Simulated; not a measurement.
# Ti2CN (random rock-salt alloy of TiC and TiN): pressure against volume, fitted and tested on a withheld row

System: Ti2CN (random rock-salt alloy of TiC and TiN), 32 Ti, 16 N and 16 C in the cell. Rock-salt TiC, 2 x 2 x 2 conventional cells, 16 of 32 C sites given to N at random (x = 0.500), lattice by Vegard's rule (a = 4.285 A); displaced by a Gaussian of 0.02 A. From the study “Random rock-salt alloy of TiC and TiN: a scan of the volume by script”.

Method: Kohn-Sham DFT, LDA, PAW set soft_1, plane waves. With the ions carried along unrelaxed the modulus tends to lie above the relaxed one.

The atoms were relaxed once at the start and then carried along with the cell. A modulus read from these rows is that of clamped ions, which lies above the relaxed one where the sites aren't fixed by symmetry.

Results; the value marked ? is withheld:

| volume (Å³/atom) | pressure (GPa) |
| --- | --- |
| 8.9496 | 15.68 |
| 9.2447 | 4.62 |
| 9.5397 | ? |
| 9.8347 | -12.83 |
| 10.13 | -19.66 |
| 10.425 | -25.46 |
| 10.72 | -30.38 |

What pressure should the row at volume = 9.5397 Å³/atom hold? Fit a suitable law to the other rows.

**Law.** The bulk modulus is B = −dP/d ln V, and it changes with volume, so the pressure is fitted as a parabola in u = ln(V/9.8347). In symbols, P = c0 + c1 u + c2 u², with pressure in GPa.

**Fit.** Least squares on 6 rows gives c0 = -12.8073, c1 = -249.95 and c2 = 543.985.

| volume (Å³/atom) | u | computed | fit | computed − fit |
| --- | --- | --- | --- | --- |
| 8.9496 | -0.094308 | 15.68 | 15.603 | 0.077 |
| 9.2447 | -0.061867 | 4.62 | 4.738 | -0.118 |
| 9.8347 | 0 | -12.83 | -12.807 | -0.023 |
| 10.13 | 0.029584 | -19.66 | -19.726 | 0.066 |
| 10.425 | 0.05829 | -25.46 | -25.529 | 0.069 |
| 10.72 | 0.086194 | -30.38 | -30.310 | -0.070 |

At V = 9.8347, where u = 0, the slope gives B = −dP/d ln V = 250 GPa. The fit crosses zero pressure at u = -0.0465, V = 9.388 Å³/atom.

Shape and fractional positions are held, so this modulus can lie above that of a cell free to relax.

**Prediction.** At volume = 9.5397 Å³/atom, u = -0.030455, so the law predicts -4.691 GPa. The computed value is -4.80 GPa, 0.109 below the prediction. The row lies between fitted rows, so this is an interpolation. The miss is 1.4 times the rms residual of the fit, 0.076.

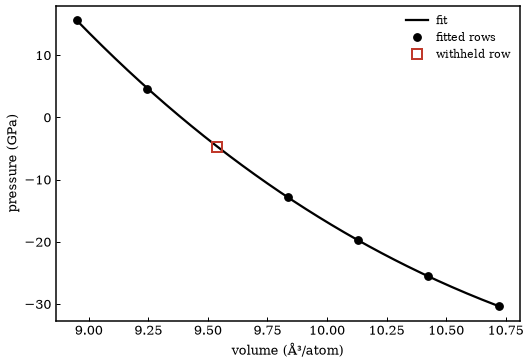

The rows, the fitted law and the withheld row.

Measured cost of this study's runs, whether or not they are used above (single point, LDA, Ti2CN, 64 atoms, k-mesh 2×2×2, cutoff 420 eV): 7 runs, 66 to 81 s each, on 4 threads of Arm Neoverse V1, shared host.

[Hosts, paths, dates, database ids (printed as entryN), source tags and the programs' standing remarks are cut or masked in the printed files.]

[Scripts of this kind were picked in part by their result: those with far moves, changed bonds, near-zero gaps or large misses at database cells are mostly left out.]
